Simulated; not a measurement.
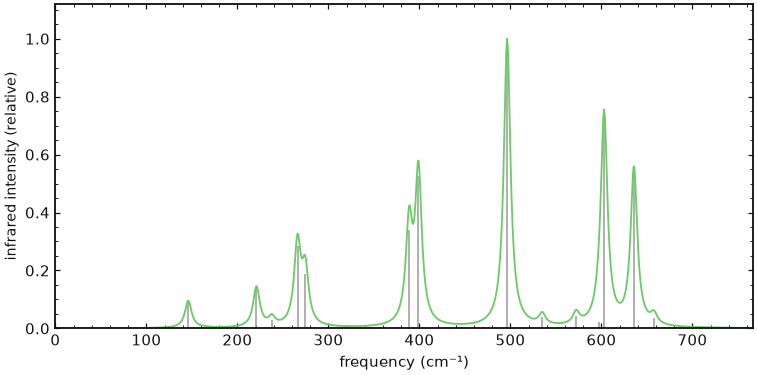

The figure shows the infrared spectrum of the zone-centre phonons for SiSn₃O₈, space group Cmmm (No. 65) (cell built by us, not taken from a database). Lines are broadened by Lorentzians of 8.8 cm⁻¹ full width; the spectrum is scaled to its strongest line. These are zero-field (TO) frequencies; inactive modes don't show.

Structure:
```
Sn Si O
1.0
     3.27111   -3.26479    0.00000
     3.27111    3.26479    0.00000
     0.00000    0.00000    6.17459
Sn Si O
3 1 8
Direct
  0.50000 0.50000 0.23894
  0.50000 0.50000 0.76106
  0.00000 0.00000 0.50000
  0.00000 0.00000 0.00000
  0.18327 0.18327 0.22215
  0.81673 0.81673 0.22215
  0.71844 0.28156 0.00000
  0.28156 0.71844 0.00000
  0.18327 0.18327 0.77785
  0.81673 0.81673 0.77785
  0.69199 0.30801 0.50000
  0.30801 0.69199 0.50000
```

Method: perturbation theory at the zone centre of a relaxed insulator, optical modes (intensities summed over a level), dielectric tensors and Born charges, a negative frequency is imaginary, spin-unpolarised plane waves. Level: PBEsol.

- periodic directions: 3
- potentials: PAW
- wave cutoff: 420 eV
- k mesh: 4×4×4

Q: Which are the strongest infrared lines?

A: The strongest infrared line is at 496.4 cm⁻¹, followed by 603.0 (74 % of it), 635.8 (55 % of it) and 399.0 (53 % of it).

Limits of the calculation: empty bands loosely converged; field response not settled on the k mesh; reference bands not vouched for.

Cost: the PBEsol phonon run behind this needed 2.1 min on one NVIDIA H100 GPU, with 2 threads of AMD EPYC 7R13 (Zen 3). The host was shared with other jobs. The program was a development build.
